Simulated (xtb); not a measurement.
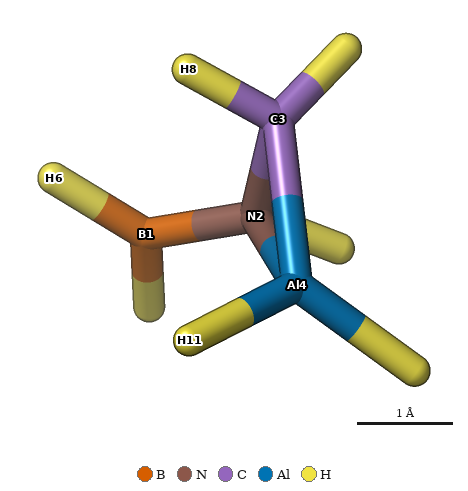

Fig. 1: The structure as given in the input (stick view, seen at a tilt; atoms are numbered from 1 in the order of the input). Sticks mark near contacts.

# Run report: CH$_{7}$AlBN, property calculation

- system: CH$_{7}$AlBN
- method: GFN2-xTB (xtb 6.7.1 later snapshot)

The geometry comes from this level: GFN2-xTB.

### Input (start.xyz)
```
11
start
B     -1.265260     1.107140     0.068140
N     -0.080790     0.490670    -0.327870
C      1.111050     0.129930     0.522720
Al     0.471230    -1.598130    -0.201150
H     -2.033680     1.431880    -0.754970
H     -1.469760     1.272930     1.208500
H      0.185230     0.550240    -1.306030
H      0.840550     0.350630     1.561240
H      1.943580     0.791490     0.258280
H      0.671020    -1.967540    -1.693900
H     -0.373180    -2.559240     0.665050
```

### File input.inp
```
$scc
   temp=1000
$end
```

Launch command:
```bash
xtb start.xyz --etemp 1000 --input input.inp --gfn 2 -c 0 --uhf 0 --fod --parallel 1 > run.log
```

### What the program printed
```
* xtb version 6.7.1
   ID    Z sym.   atoms
    1    5 B      1
    2    7 N      2
    3    6 C      3
    4   13 Al     4
    5    1 H      5-11

           -------------------------------------------------
          |                Calculation Setup                |
           -------------------------------------------------

          program call               : xtb start.xyz --etemp 1000 --input input.inp --gfn 2 -c 0 --uhf 0 --fod --parallel 1
          coordinate file            : start.xyz
          omp threads                :                     1

           -------------------------------------------------
          |                 G F N 2 - x T B                 |
           -------------------------------------------------

      * Hamiltonian:
        H0-scaling (s, p, d)           1.850000    2.230000    2.230000
        zeta-weighting                 0.500000
      * Dispersion:
        s8                             2.700000
        a1                             0.520000
        a2                             5.000000
        s9                             5.000000
      * Repulsion:
        kExp                           1.500000    1.000000
        rExp                           1.000000
      * Coulomb:
        alpha                          2.000000
        third order                    shell-resolved
        anisotropic                    true
        a3                             3.000000
        a5                             4.000000
        cn-shift                       1.200000
        cn-exp                         4.000000
        max-rad                        5.000000

          ...................................................
          :                      SETUP                      :
          :.................................................:
          :  # basis functions                  29          :
          :  # atomic orbitals                  28          :
          :  # shells                           16          :
          :  # electrons                        22          :
          :  max. iterations                   250          :
          :  Hamiltonian                  GFN2-xTB          :
          :  restarted?                      false          :
          :  GBSA solvation                  false          :
          :  PC potential                    false          :
          :  electronic temp.         1000.0000000     K    :
          :  accuracy                    1.0000000          :
          :  -> integral cutoff          0.2500000E+02      :
          :  -> integral neglect         0.1000000E-07      :
          :  -> SCF convergence          0.1000000E-05 Eh   :
          :  -> wf. convergence          0.1000000E-03 e    :
          :  Broyden damping             0.4000000          :
          :  net charge                          0          :
          :  unpaired electrons                  0          :
          ...................................................

 iter      E             dE          RMSdq      gap      omega  full diag
   1    -10.8080698 -0.108081E+02  0.125E+01    3.22       0.0  T
   2    -11.0052571 -0.197187E+00  0.123E+01    3.15       1.0  T
   3    -11.0553232 -0.500660E-01  0.857E+00    3.84       1.0  T
   4    -10.9895615  0.657616E-01  0.297E+00    3.36       1.0  T
   5    -11.0634387 -0.738771E-01  0.116E+00    4.46       1.0  T
   6    -11.0659847 -0.254603E-02  0.705E-01    4.25       1.0  T
   7    -11.0660698 -0.850750E-04  0.352E-01    4.28       1.0  T
   8    -11.0660629  0.689581E-05  0.118E-01    4.22       1.0  T
   9    -11.0661320 -0.690618E-04  0.574E-02    4.27       1.0  T
  10    -11.0661503 -0.183735E-04  0.493E-03    4.25       6.1  T
  11    -11.0661504 -0.202410E-07  0.220E-03    4.26      13.7  T
  12    -11.0661504 -0.204379E-07  0.904E-04    4.25      33.4  T
  13    -11.0661504 -0.714444E-08  0.222E-04    4.25     135.9  T

   *** convergence criteria satisfied after 13 iterations ***

         #    Occupation            Energy/Eh            Energy/eV
      -------------------------------------------------------------
         1        2.0000           -0.6290130             -17.1163
       ...           ...                  ...                  ...
         5        2.0000           -0.5072689             -13.8035
         6        2.0000           -0.4700808             -12.7915
         7        2.0000           -0.4551706             -12.3858
         8        2.0000           -0.4426913             -12.0462
         9        2.0000           -0.4222115             -11.4890
        10        2.0000           -0.4062439             -11.0545
        11        2.0000           -0.3714208             -10.1069 (HOMO)
        12                         -0.2150683              -5.8523 (LUMO)
        13                         -0.2045452              -5.5660
        14                         -0.1745621              -4.7501
        15                         -0.1642803              -4.4703
        16                         -0.1414424              -3.8488
       ...                                ...                  ...
        28                          1.0297275              28.0203
      -------------------------------------------------------------
                  HL-Gap            0.1563525 Eh            4.2546 eV
             Fermi-level           -0.2933007 Eh           -7.9811 eV

 SCC (total)                   0 d,  0 h,  0 min,  0.005 sec
 SCC setup                      ...        0 min,  0.000 sec (  1.369%)
 Dispersion                     ...        0 min,  0.000 sec (  0.972%)
 classical contributions        ...        0 min,  0.000 sec (  0.190%)
 integral evaluation            ...        0 min,  0.001 sec ( 12.827%)
 iterations                     ...        0 min,  0.003 sec ( 58.175%)
 molecular gradient             ...        0 min,  0.001 sec ( 24.923%)
 printout                       ...        0 min,  0.000 sec (  1.283%)

         :::::::::::::::::::::::::::::::::::::::::::::::::::::
         ::                     SUMMARY                     ::
         :::::::::::::::::::::::::::::::::::::::::::::::::::::
         :: total energy             -10.939767544586 Eh    ::
         :: gradient norm              0.000909516587 Eh/a0 ::
         :: HOMO-LUMO gap              4.254568773946 eV    ::
         ::.................................................::
         :: SCC energy               -11.066144589156 Eh    ::
         :: -> isotropic ES            0.052093578958 Eh    ::
         :: -> anisotropic ES          0.007269009201 Eh    ::
         :: -> anisotropic XC         -0.001221524928 Eh    ::
         :: -> dispersion             -0.005731814902 Eh    ::
         :: repulsion energy           0.126377044569 Eh    ::
         :: add. restraining           0.000000000000 Eh    ::
         :: total charge              -0.000000000001 e     ::
         :::::::::::::::::::::::::::::::::::::::::::::::::::::

           -------------------------------------------------
          |                Property Printout                |
           -------------------------------------------------

    * Orbital Energies and Occupations

         #    Occupation            Energy/Eh            Energy/eV
      -------------------------------------------------------------
         1        2.0000           -0.6290130             -17.1163
         2        2.0000           -0.5839055             -15.8889
         3        2.0000           -0.5436985             -14.7948
         4        2.0000           -0.5230363             -14.2325
         5        2.0000           -0.5072689             -13.8035
         6        2.0000           -0.4700808             -12.7915
         7        2.0000           -0.4551706             -12.3858
         8        2.0000           -0.4426913             -12.0462
         9        2.0000           -0.4222115             -11.4890
        10        2.0000           -0.4062439             -11.0545
        11        2.0000           -0.3714208             -10.1069 (HOMO)
        12                         -0.2150683              -5.8523 (LUMO)
        13                         -0.2045452              -5.5660
        14                         -0.1745621              -4.7501
        15                         -0.1642803              -4.4703
        16                         -0.1414424              -3.8488
        17                         -0.0972071              -2.6451
        18                         -0.0058212              -0.1584
        19                          0.0651892               1.7739
        20                          0.1556046               4.2342
        21                          0.1845147               5.0209
        22                          0.2304937               6.2721
       ...                                ...                  ...
        28                          1.0297275              28.0203
      -------------------------------------------------------------
                  HL-Gap            0.1563525 Eh            4.2546 eV
             Fermi-level           -0.2933007 Eh           -7.9811 eV

     #   Z          covCN         q      C6AA      α(0)
     1   5          2.720     0.239    17.831     7.077
     2   7          3.305    -0.215    25.667     7.525
     3   6          3.589    -0.133    23.798     7.070
     4  13          3.307     0.362    93.509    19.705
     5   1          0.938    -0.116     6.163     3.881
     6   1          0.939    -0.100     5.569     3.690
     7   1          0.863     0.172     1.261     1.759
     8   1          0.924     0.062     2.178     2.308
     9   1          0.924     0.046     2.366     2.405
    10   1          0.881    -0.164     8.503     4.565
    11   1          0.882    -0.152     7.839     4.383

 Mol. C6AA /au·bohr⁶  :       1455.127977
 Mol. C8AA /au·bohr⁸  :      48250.462311
 Mol. α(0) /au        :         64.367078

NFOD :     0.0000

 Loewdin FODpop      n(s)   n(p)   n(d)
     1      0.0000   0.000  0.000  0.000
     2      0.0000   0.000  0.000  0.000
     3      0.0000   0.000  0.000  0.000
     4      0.0000   0.000  0.000  0.000
     5      0.0000   0.000  0.000  0.000
     6      0.0000   0.000  0.000  0.000
     7      0.0000   0.000  0.000  0.000
     8      0.0000   0.000  0.000  0.000
     9      0.0000   0.000  0.000  0.000
    10      0.0000   0.000  0.000  0.000
    11      0.0000   0.000  0.000  0.000

Wiberg/Mayer (AO) data.
largest (>0.10) Wiberg bond orders for each atom

 ---------------------------------------------------------------------------
     #   Z sym  total        # sym  WBO       # sym  WBO       # sym  WBO
 ---------------------------------------------------------------------------
     1   5      3.384 --     2      1.338     6      0.970     5      0.967
     2   7      3.527 --     1      1.338     7      0.922     3      0.917
                             4      0.330
     3   6      3.811 --     9      0.937     8      0.932     2      0.917
                             4      0.913
     4  13      3.205 --     3      0.913    11      0.891    10      0.887
                             2      0.330
     5   1      0.986 --     1      0.967
     6   1      0.990 --     1      0.970
     7   1      0.970 --     2      0.922
     8   1      0.996 --     3      0.932
     9   1      0.998 --     3      0.937
    10   1      0.973 --     4      0.887
    11   1      0.977 --     4      0.891
 ---------------------------------------------------------------------------

Topologies differ in total number of bonds
Writing topology from bond orders to xtbtopo.mol

molecular dipole:
                 x           y           z       tot (Debye)
 q only:        0.456       0.257      -0.053
   full:        0.481       0.468      -0.213       1.789
molecular quadrupole (traceless):
                xx          xy          yy          xz          yz          zz
 q only:        1.054       0.462      -1.689       0.799      -1.273       0.634
  q+dip:       -0.698       2.602      -2.210       0.092      -1.019       2.908
   full:        1.238       0.108      -0.974       1.313      -1.758      -0.264

 cube_pthr     :   0.050
 cube_step     :   0.400
 cube_boundoffset     :   3.000
 non-zero P (%):   0.000   nmat:       0
 Grid Boundaries (x y z) :
   6.6728339012897955        5.7058610433215158        5.9503160148024161
  -6.8430982251180970       -7.8362626871736163       -6.2010070824945638
 Total # of points       35836
 writing fod.cub
 N    (numint) :  0.000
cpu  time for cube

           -------------------------------------------------
          | TOTAL ENERGY              -10.939767544586 Eh   |
          | GRADIENT NORM               0.000909516587 Eh/α |
          | HOMO-LUMO GAP               4.254568773946 eV   |
           -------------------------------------------------

------------------------------------------------------------------------
------------------------------------------------------------------------
 total:
 *  cpu-time:     0 d,  0 h,  0 min,  0.033 sec
 * ratio c/w:     1.000 speedup
 SCF:
 *  cpu-time:     0 d,  0 h,  0 min,  0.005 sec
 * ratio c/w:     1.000 speedup
```

### Summary

| quantity | value |
| --- | --- |
| outcome | converged |
| electrons treated | 22 |
| total energy | −10.939768 hartree |
| dispersion energy | −0.005732 hartree |
| basis functions | 29 |
| HOMO | −10.11 eV |
| LUMO | −5.85 eV |
| dipole moment | 1.79 D |
| hardware | 1 thread of Arm Neoverse V1, 24 GiB of memory available, shared host |
| peak memory | 0.077 GiB |

Settings chosen away from the usual ones: method = gfn2-xtb; task = fod; x = {"etemp": 1000}.
